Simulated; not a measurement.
**Run report: W4HO8, single-point calculation**

The run: single-point calculation of W4HO8 (slab, 13 atoms in the cell). Method and program: DFT PBE+D3(BJ), scalar-relativistic, plane waves, PAW, spin-polarised.

It belongs to a series of runs on one base structure; here: H at a top W site, density for the difference. Figures and captions count atoms from 1; the log counts them from 0 in places.

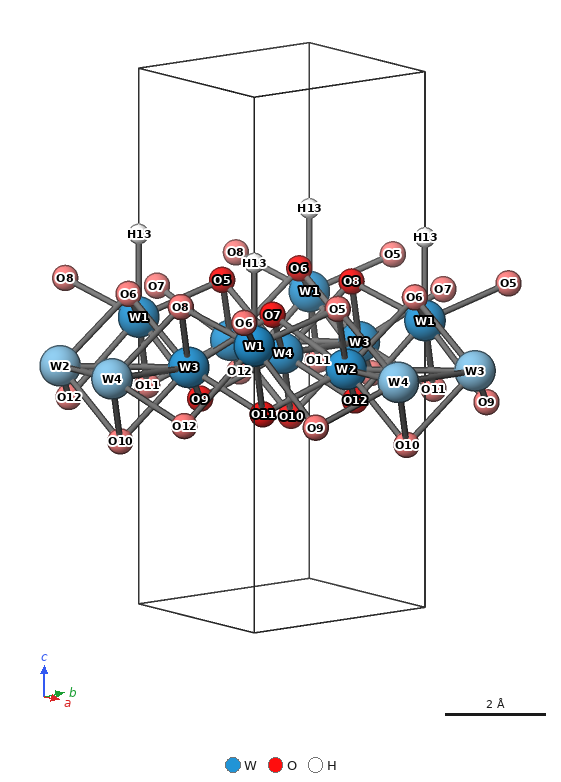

Fig. 1: The input geometry (ball-and-stick view of the cell of the calculation, with the vacuum cut short, seen slightly off an axis; neighbours outside the cell are drawn fainter; atoms are numbered from 1 in the order of the input). An atom can appear more than once, as a periodic image.

Input
```yaml
crystal:
  lattice:
    - [5.7848400805, 0.0, 0.0]
    - [-2.8924200403, 5.0098184666, 0.0]
    - [0.0, 0.0, 23.143577332]
  atoms:
    - { symbol: W, position: [0.0, 0.0, 0.5070208411], spin: -0.17 }
    - { symbol: W, position: [0.0341126915, 0.5170563457, 0.4760708464] }
    - { symbol: W, position: [0.4829436543, -0.0341126915, 0.4760708464] }
    - { symbol: W, position: [0.4829436542, 0.5170563458, 0.4760708464] }
    - { symbol: O, position: [0.1827292629, 0.3654585258, 0.5359435252] }
    - { symbol: O, position: [0.1827292629, 0.8172707371, 0.5359435252] }
    - { symbol: O, position: [0.6666666667, 0.3333333333, 0.5185149923] }
    - { symbol: O, position: [0.6345414742, 0.8172707371, 0.5359435252] }
    - { symbol: O, position: [0.3061383579, 0.153069179, 0.4401750485] }
    - { symbol: O, position: [0.3333333333, 0.6666666667, 0.4144112225] }
    - { symbol: O, position: [0.846930821, 0.153069179, 0.4401750485] }
    - { symbol: O, position: [0.846930821, 0.6938616421, 0.4401750485] }
    - { symbol: H, position: [0.0, 0.0, 0.5795534819] }
basis:
  ecutwfc: 600.0
  fft_grid_basis: typed
kpoints:
  mp_grid: { grid: [6, 6, 1] }
hamiltonian:
  xc: pbe
  dispersion: d3bj
  pseudopotentials: { kind: paw }
scf:
  occupations: { method: gaussian, width: 0.05 }
output:
  forces: true
  eigenvalues: true
  populations: true
  write_density: true
  volumetric_format: npy
  bader: true
efield:
  axis: 3
  dipole_correction: true
  ramp_width: 0.04
magnetization:
  spin_polarized: true
checkpoint:
  read: start.run
  write: ck
  compress: false
  write_wavefunctions: false
  write_every: 100000
```

Command:
```bash
dft run input.yaml --threads 4 --pin off --max-ram 8847MiB --backend cpu --events-out ev --progress --plain --runs-dir out
```

Output
```
Warning: checkpoint.read: spin seed differs: saved 873d8b6c9f01…, current b03c48b05985…; the loaded state replaces the seed-built initial guess (but the starting_ns of a DFT+U solve that opens without the state's occupation matrices), so the run may converge into the producing seed's basin, or, where the symmetry group that follows from this deck's starting moments and starting_ns does not hold the saved magnetisation, lose that magnetisation at its first build. Where atoms have moved since the state was saved, this difference can also decide whether moments are moved with them. A self-consistent run of this deck without the state starts from its starting moments and, under a DFT+U term, its starting_ns
Engine: dft, aarch64-unknown-linux-gnu
Pseudopotentials: kind: paw
Pseudopotential: W, paw, valence charge 14, recommended cutoff 420 eV (normal), W.paw
Pseudopotential: O, paw, valence charge 6, recommended cutoff 420 eV (normal), O.paw
Pseudopotential: H, paw, valence charge 1, recommended cutoff 420 eV (normal), H.paw
Functional definition: PBE
  parameter kappa = 0.804
  parameter beta = 0.06672455060314922
  exchange = pbe_x(kappa = kappa, mu = beta*pi^2/3)
  correlation = pbe_c(beta = beta)
Crystal: 13 atoms, lattice volume = 670.724 Å³
Basis set: ecut = 600 eV, 22491 PW (Γ), exchange–correlation on 96×96×384 points (8 copies of the dense FFT grid, shifted against one another)
Bands: 66, of which v1, the nominal top of the filled ones, is band 53 counted from 1 (52 counted from 0)
Symmetry: 6 space group operations
k-points: 7 of 36 (time reversal used)
Non-local potential: W, projectors of the file, l = 0: 3, l = 1: 2, l = 2: 2, l = 3: 1
Non-local potential: O, projectors of the file, l = 0: 2, l = 1: 2, l = 2: 1
Non-local potential: H, projectors of the file, l = 0: 2, l = 1: 1
PAW form: soft (Blöchl's): semilocal exchange-correlation on the pseudo side does not see the compensation charge
PAW one-centre angular grid: W, 590 points (default); XC on 64 Gauss nodes
PAW one-centre angular grid: O, 110 points (default); XC on 64 Gauss nodes
PAW one-centre angular grid: H, 110 points (default); XC on 64 Gauss nodes
Initial density: read from a saved state, or passed on in memory by an earlier SCF of this step, an earlier step, the calling program or the single point that the run made first
Stability of the state it starts from, as read at its close in the collinear treatment: not read, because the mixer in use, unlike msr1, does not test its closes by its own steps (another_mixer); its run was given moments
Starting moments: Σ|m| = 0.17 μB on 1 of 13 sites; this step starts from the density that it was given
Initial wavefunctions: pseudopotential atomic-orbital guess
Functional: x = pbe(κ = 0.804, μ = 0.2195149727645171), c = pbe(β = 0.06672455060314922)
iter 1 solved again at ethr=4.04e-7 eV; its pass at ethr=3.10e-3 eV (dr2=4.24e-4 eV) is discarded
SCF iter   1: F=—  HF=-46094.658142 eV  |F-HF|=—  |Δ(HF+E_count)|=         —  Δρ=1.98e-6 (↑1.28e-6 ↓1.98e-6)  dr2=8.19e-8  dr2_m=1.25e-9  M=-1.000 μB ∫|m|=1.022 μB  β_m=1.20  ethr=4.04e-7  p=0.058 e·Å  D=1.56e-2 V/Å  ΔV_dip=-0.36 eV  dr2_dipole=3.15e-10  V_vac-E_F(+/−)=5.67/6.03 eV  ⟨swp⟩=4.9  Hψ=7671  notcnv=0
efield: sawtooth ramp at fractional position 0.9800 (handed on by an earlier solve), width 0.0400; the density the first Hamiltonian is built on has a dipole p = 0.058 e·Å; the dipole correction subtracts the counter field D = 1.56e-2 V/Å, which shifts the + side's vacuum level by -0.36 eV against the − side's; the planar-averaged density in the ramp window peaks in size at 1.0e-6 e/Å³
eigensolver tolerance schedule: the retry pair's looser diagonalisation over-reported the residual by 5175.01 of it (diagonalisation noise at 2.07 of the residual, at the tolerance the schedule requests for it); recorded, not acted on — ethr = c·dr2/N_el stays at c = 1.0e-1
preconditioner: auto → Resta (q_TF=auto, 2.003 Å⁻¹)  ε∞=2.2  [insulator: Δε(μ)=0.114 eV  Ē_g=11.211 eV  σ=0.050 eV  W_gap=0.54  n_scr=80 (ndim 8)  ℏωp=12.3 eV  f_vac=0.770  D(μ)=4.18/eV (n_scr^D=6)  ε∞_Penn≈2.2  vacuum switching on, ρ_ref=9.1e-3 e/Å³]
spin=Collinear: Resta preconditioning applied to the charge; magnetization (m = ρ↑ − ρ↓) channel mixes plain (no charge-response kernel on spin).
SCF iter   2: F=—  HF=-46094.658459 eV  |F-HF|=—  |Δ(HF+E_count)|=   3.17e-4  Δρ=1.61e-6 (↑9.87e-7 ↓1.61e-6)  dr2=5.40e-8  dr2_m=1.06e-9  M=-1.000 μB ∫|m|=1.022 μB  β_m=1.20  ethr=7.80e-11  p=0.058 e·Å  D=1.56e-2 V/Å  ΔV_dip=-0.36 eV  dr2_dipole=1.17e-10  V_vac-E_F(+/−)=5.67/6.03 eV  ⟨swp⟩=15.4  Hψ=5745  notcnv=0  κ⁻¹=1.0e0(r=1)
density mixer auto → broyden: gapped, with many states about μ (density of states about μ 0.80 of a free-electron gas's, 80 screened modes)
SCF iter   3: F=-46094.658459 eV  HF=-46094.658459 eV  |F-HF|=9.54e-9  |Δ(HF+E_count)|=   7.28e-9  Δρ=8.13e-7 (↑5.24e-7 ↓8.13e-7)  dr2=1.34e-8  dr2_m=2.19e-10  M=-1.000 μB ∫|m|=1.022 μB  ethr=5.14e-11  p=0.058 e·Å  D=1.56e-2 V/Å  ΔV_dip=-0.36 eV  dr2_dipole=5.46e-12  V_vac-E_F(+/−)=5.67/6.03 eV  ⟨swp⟩=2.1  Hψ=2389  notcnv=0
SCF 1 converged in 3 iterations: F = -46094.658459 eV  dr2 = 1.34e-8
  greatest PAW one-centre occupation: 1.000 electrons in one spin orbital (limit 2), on the W atom at site 0 (counted from 0), in its partial waves of l = 0
this state was not tested for a lower state beside it, because the mixer in use, unlike msr1, does not test its closes by its own steps (another_mixer; see scf.mixing.algorithm and scf.lower_state_search)
SCF converged after 3 iterations
Magnetization: -0.9999 μB (52.0001 up, 52.9999 down)
Absolute magnetization: 1.0227 μB (∫|ρ↑−ρ↓|, with the PAW one-centre terms)
Spin contamination: 0.0064 ħ² per cell (⟨S²⟩ above its minimum at these occupations)
Per-site moments (μB) at R_I (Å): [(-0.15526927326230405, 0.6924492223477035), (-0.05989320547975221, 0.8266736358779837), (-0.059893205479752035, 0.8266736358779835), (-0.059893205479752125, 0.8266736358779837), (-0.029801302797879122, 0.8041302995488745), (-0.029801302797879223, 0.8041302995488743), (-0.011086985685729649, 0.8606944520434164), (-0.02980130279787911, 0.8041302995488746), (-0.01120097759582542, 0.8266736358779835), (-0.015607800950727432, 0.853737736931972), (-0.011200977595825444, 0.8266736358779837), (-0.011200977595825409, 0.8266736358779837), (0.0014854144322374435, 0.6924492223477035)]
Free energy (F): -46094.658459 eV
Harris-Foulkes:  -46094.658459 eV  (|F-HF|=9.54e-9)
Internal energy: -46094.653235 eV  (E = F + TS)
E sigma→0 (E₀):  -46094.655847 eV
Entropy (-TS):   -0.005224 eV (-0.402 meV/atom)
Fermi energy:    -1.888902 eV
Dipole field:    D = 0.015615 V/Å  (p = 0.057880 e·Å, saw-weighted, corrected)
Work function:   Φ+ = 5.6707 eV   Φ− = 6.0321 eV
Levels:          The Fermi level and band energies are counted from a zero that moves with the ramp; work functions are not
--- Per-component energies (eV) ---
  E_band       = -2356.842538
  E_kinetic    = 3223.609493
  E_local      = -103077.470655  (includes V_loc(G=0)·N_el)
  E_nonlocal   = 386.038559
  E_hartree    = 49806.625219
  E_xc         = -1666.068954
  E_vxc        = -1718.589207  (∫ρ·V_xc dr)
  E_paw        = -35513.497369  (= ΣΔE_a)
  E_vpaw       = -784.269482  (= ΣTr[D̂ρ^β])
  E_aug_tail   = 0.004684  (compensation charges beyond the density's cutoff)
  E_efield     = 0.000452  (sawtooth field / dipole correction)
  E_vefield    = 0.600631  (∫n·V_field dr)
  E_ewald      = 40747.919862
  E_disp       = -1.814527  (pairwise vdW)
  E_smearing   = -0.005224  (= −TS)
  E_closure    = 0.000000  (closes the sum)
  Σ components = -46094.658459   (vs F -46094.658459, Δ=0.00e0)
--- Forces (eV/Å), atoms counted from 1 ---
  atom   1  W      0.00000000     0.00000000     0.00663917
  atom   2  W      0.00020699     0.00011951     0.01407979
  atom   3  W      0.00000000    -0.00023902     0.01407979
  atom   4  W     -0.00020699     0.00011951     0.01407979
  atom   5  O     -0.00000000     0.00565485    -0.00311789
  atom   6  O      0.00489724    -0.00282743    -0.00311789
  atom   7  O      0.00000000     0.00000000    -0.01077301
  atom   8  O     -0.00489724    -0.00282743    -0.00311789
  atom   9  O      0.00553347     0.00319475    -0.00385142
  atom  10  O      0.00000000     0.00000000    -0.01583483
  atom  11  O     -0.00553347     0.00319475    -0.00385142
  atom  12  O      0.00000000    -0.00638950    -0.00385142
  atom  13  H     -0.00000000    -0.00000000    -0.00138784
  max |Σ_I F_I| component: 2.51e-5 eV/Å
--- Band table (eV; the first three rows and the last of 14) ---
  k-point 0 ↑: bands = ["-77.6676", "-77.0337", "-76.9381", "-76.9381", "-42.3095", "-42.3095", "-42.0241", "-41.6221", "-41.6221", "-41.6065", "-41.3220", "-41.1927", "-41.1927", "-41.1752", "-40.7519", "-40.7519", "-23.1531", "-22.3006", "-22.3006", "-21.5376", "-21.1583", "-21.0249", "-21.0249", "-20.2071", "-10.9968", "-10.3119", "-10.3119", "-9.5629", "-9.1329", "-9.1329", "-8.3804", "-8.3804", "-8.2869", "-8.2018", "-7.8607", "-7.8607", "-7.7730", "-7.2087", "-7.2087", "-6.4042", "-6.4042", "-6.2994", "-6.2983", "-5.9398", "-5.9398", "-5.4419", "-5.1929", "-5.1929", "-4.3829", "-2.4547", "-2.4547", "-2.2771", "-1.6866", "-1.6866", "-0.7424", "0.3051", "0.3051", "1.0968", "1.2852", "1.4093", "1.4093", "2.3004", "2.3004", "2.6606", "2.8680", "2.9646"]
  k-point 1 ↑: bands = ["-77.6675", "-77.0324", "-76.9396", "-76.9381", "-42.2939", "-42.2808", "-41.9944", "-41.6656", "-41.6168", "-41.5916", "-41.3133", "-41.2036", "-41.2007", "-41.1865", "-40.7898", "-40.7577", "-23.0409", "-22.2758", "-22.2368", "-21.5399", "-21.1981", "-21.0901", "-21.0667", "-20.2699", "-10.8159", "-10.2772", "-10.1561", "-9.3539", "-9.1544", "-9.1234", "-8.7825", "-8.5171", "-8.2764", "-8.1997", "-7.8815", "-7.8390", "-7.5415", "-7.1714", "-7.0176", "-6.6018", "-6.5402", "-6.4329", "-6.3623", "-6.0969", "-5.9556", "-5.3440", "-5.1978", "-5.1476", "-4.3136", "-2.5395", "-2.5092", "-2.4504", "-1.6910", "-1.6419", "-0.7616", "0.1347", "0.2313", "1.2088", "1.2693", "1.3955", "1.4682", "2.1256", "2.3207", "2.5093", "2.8874", "3.0767"]
  k-point 2 ↑: bands = ["-77.6673", "-77.0296", "-76.9427", "-76.9381", "-42.2613", "-42.2126", "-41.9335", "-41.7325", "-41.6039", "-41.5845", "-41.2947", "-41.2409", "-41.2315", "-41.1889", "-40.8702", "-40.7687", "-22.7494", "-22.2437", "-22.0807", "-21.5958", "-21.4011", "-21.2491", "-20.9917", "-20.4288", "-10.3809", "-10.0944", "-9.7530", "-9.4088", "-9.1382", "-9.1226", "-8.8051", "-8.7340", "-8.4331", "-8.0076", "-7.9314", "-7.8307", "-7.6671", "-7.1735", "-7.1092", "-6.9258", "-6.9100", "-6.4732", "-6.2436", "-6.1525", "-6.0293", "-5.4641", "-5.2296", "-4.7961", "-4.2414", "-2.8824", "-2.8195", "-2.5224", "-1.7325", "-1.2925", "-0.8394", "-0.2129", "0.2249", "1.0879", "1.3363", "1.3446", "1.6269", "1.9261", "2.2570", "2.3722", "2.9955", "3.1256"]
  k-point 6 ↓: bands = ["-77.8781", "-77.0786", "-76.9963", "-76.9890", "-42.4914", "-42.4735", "-41.9375", "-41.9124", "-41.7390", "-41.7317", "-41.3574", "-41.3175", "-41.3165", "-41.2869", "-40.9782", "-40.8715", "-22.3643", "-22.3195", "-22.0537", "-21.7342", "-21.6439", "-21.4120", "-20.8241", "-20.6693", "-10.0644", "-9.9767", "-9.4734", "-9.3409", "-9.1734", "-9.1426", "-9.0816", "-8.7893", "-8.7670", "-8.3714", "-8.2391", "-7.7243", "-7.4812", "-7.4200", "-7.0438", "-6.9356", "-6.8290", "-6.7496", "-6.6186", "-6.6151", "-6.2649", "-5.3734", "-5.3292", "-4.5852", "-3.9013", "-3.3892", "-2.9259", "-2.8772", "-1.7778", "-1.7498", "-1.0043", "-0.4691", "0.0504", "0.8256", "1.0469", "1.5296", "1.7046", "1.7446", "1.9673", "2.0593", "2.4896", "3.1823"]
--- Löwdin populations: 13 sites ---
  site symbol       q [e]    m [muB]
     0      W     12.5951    -0.4682
     1      W     12.6980    -0.1157
     2      W     12.6980    -0.1157
     3      W     12.6980    -0.1157
     4      O      6.5196    -0.0343
     5      O      6.5196    -0.0343
     6      O      6.7111    -0.0157
     7      O      6.5196    -0.0343
     8      O      6.6102    -0.0136
     9      O      6.5692    -0.0156
    10      O      6.6102    -0.0136
    11      O      6.6102    -0.0136
    12      H      1.0140     0.0103
  spilling = 0.005972 (of n_electrons = 105.000000)
--- Bader charges: 13 sites ---
  site symbol  charge [e]  shift [e]    m [muB]
     0      W      2.3658     0.0017    -0.4204
     1      W      2.1211     0.0004    -0.1106
     2      W      2.1211     0.0004    -0.1106
     3      W      2.1211     0.0004    -0.1106
     4      O     -1.0442     0.0008    -0.0480
     5      O     -1.0441     0.0008    -0.0480
     6      O     -1.1480     0.0004    -0.0173
     7      O     -1.0441     0.0008    -0.0480
     8      O     -1.0992     0.0002    -0.0232
     9      O     -0.9948     0.0002    -0.0204
    10      O     -1.0992     0.0002    -0.0232
    11      O     -1.0992     0.0002    -0.0232
    12      H     -0.1563     0.0006     0.0035
  estimated error of the sums over rays = 4.9e-4 e
```

File populations.tsv
```
# site	symbol	l	j	q_up	q_dn
# orbitals = lowdin
# n_electrons = 105.000000
# spilling = 0.005972
0	W	0_5S	-	0.983882	0.983922
0	W	0_6S	-	0.235995	0.240428
0	W	1_5P	-	2.992026	2.992294
0	W	2_5D	-	1.851537	2.315007
1	W	0_5S	-	0.984377	0.984472
1	W	0_6S	-	0.234209	0.237233
1	W	1_5P	-	2.994390	2.994509
1	W	2_5D	-	2.078160	2.190659
2	W	0_5S	-	0.984377	0.984472
2	W	0_6S	-	0.234209	0.237233
2	W	1_5P	-	2.994390	2.994509
2	W	2_5D	-	2.078160	2.190659
3	W	0_5S	-	0.984377	0.984472
3	W	0_6S	-	0.234209	0.237233
3	W	1_5P	-	2.994390	2.994509
3	W	2_5D	-	2.078160	2.190659
4	O	0_2S	-	0.885751	0.886371
4	O	1_2P	-	2.356895	2.390571
5	O	0_2S	-	0.885751	0.886371
5	O	1_2P	-	2.356895	2.390571
6	O	0_2S	-	0.885496	0.887075
6	O	1_2P	-	2.462198	2.476351
7	O	0_2S	-	0.885751	0.886371
7	O	1_2P	-	2.356895	2.390571
8	O	0_2S	-	0.887062	0.888054
8	O	1_2P	-	2.411247	2.423865
9	O	0_2S	-	0.904660	0.905660
9	O	1_2P	-	2.372132	2.386772
10	O	0_2S	-	0.887062	0.888054
10	O	1_2P	-	2.411247	2.423865
11	O	0_2S	-	0.887062	0.888054
11	O	1_2P	-	2.411247	2.423865
12	H	0_1S	-	0.512150	0.501872
```

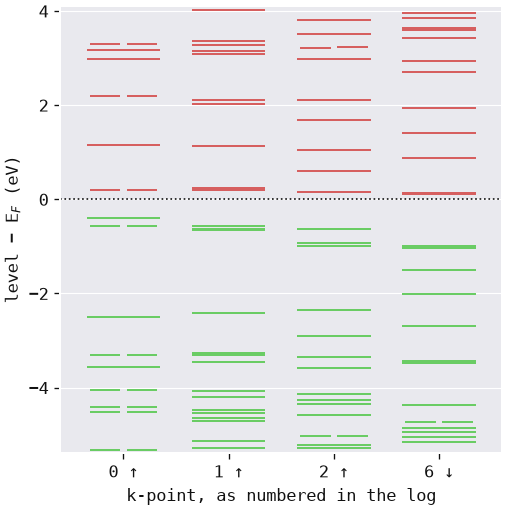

Fig. 2: Kohn–Sham levels near the Fermi level (dotted) at the few k-points that the log prints; levels within 0.02 eV of each other stand side by side. The system is metallic on the full mesh.

Results in brief

| quantity | value |
| --- | --- |
| outcome | converged |
| electrons treated | 105 |
| free energy | −46094.6585 eV |
| work function, top face | 5.67 eV |
| work function, bottom face | 6.03 eV |
| Fermi energy | −1.889 eV |
| gap on the k-point mesh | none (metallic) |
| net moment of the cell | −1.00 μB |
| integrated absolute moment | 1.02 μB |
| work function (upper face) | 5.67 eV |
| largest force (length of the vector) | 0.016 eV/Å |
| hardware | 4 threads of Arm Neoverse V2, 24 GiB of memory available, shared host |
| wall time | 62 s (CPU time 4 min) |
| peak memory | 2.2 GiB |

The program warns: the state was not tested for a lower one. Spin–orbit coupling is left out, which matters for W.
